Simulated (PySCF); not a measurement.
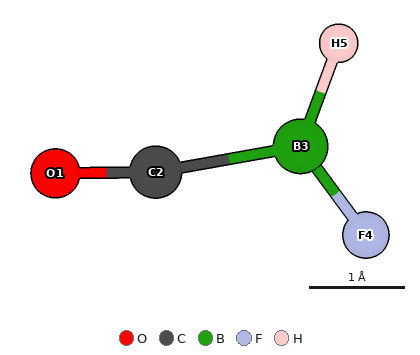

The structure (ball-and-stick view, seen at a tilt; atoms are numbered from 1 in the order of the input). Bond lengths as drawn: B–C 1.60 Å, B–F 1.27 Å, B–H 1.18 Å and C–O 1.10 Å.

# Excited-state calculation, with input and output: CHBFO (charge +1)

The run: excited-state calculation of CHBFO, charge +1, SMILES [O+]#CBF. Method and program: ADC(2)/cc-pVDZ, RHF (PySCF 2.14.0).

The run did not end well. The geometry comes from this level: GFN2-xTB.

## The input (input.py)
```python
from pyscf import gto, scf, adc

mol = gto.M(
    atom='''
O      0.493970    -1.218080     1.588380
C      0.146750    -0.620160     0.729320
B     -0.132910     0.380610    -0.483230
F     -1.214410     0.281190    -1.136490
H      0.706590     1.176430    -0.697970
''',
    charge=1,
    basis='cc-pvdz',
    max_memory=1860,
    verbose=3,
)

mf = scf.RHF(mol)
mf.conv_tol = 0.01
mf.kernel()

myadc = adc.ADC(mf, frozen=4)
myadc.method = 'adc(2)'

myadc.method_type = 'ee'
e, vec, osc, x = myadc.kernel(nroots=3)

roots = e * 27.211386
print('root  energy (eV)  strength')
for i, (w, f) in enumerate(zip(roots, osc), 1):
    print('%3d %10.4f %10.5f' % (i, w, f))
```

Hardware: 1 thread of Arm Neoverse V1, 24 GiB of memory available, shared host.

Launch command:
```bash
OMP_NUM_THREADS=1 python input.py
```

## The program's output
```
converged SCF energy = -237.189592343593
MP2 correlation energy of reference state (a.u.) = -0.55373262

WARN: Davidson iterations for 1 root(s) did not converge!!!

root  energy (eV)  strength
  1     6.0751    0.00399
  2     8.4503    0.04831
  3     8.9846    0.00397
```

## Outcome

| quantity | value |
| --- | --- |
| outcome | not converged |
| SCF energy | −237.189592 hartree |
| correlation energy | −0.553733 hartree |
| basis functions | 61 |
| HOMO of the SCF reference | −21.94 eV |
| LUMO of the SCF reference | −6.54 eV |
| lowest excitation | 6.08 eV |
| wall time | 7.2 s |
| peak memory | 0.3 GiB |

The run did not converge. Its last values are not results. The record of the run, not the program, notes: dipole of an ion depends on the origin.
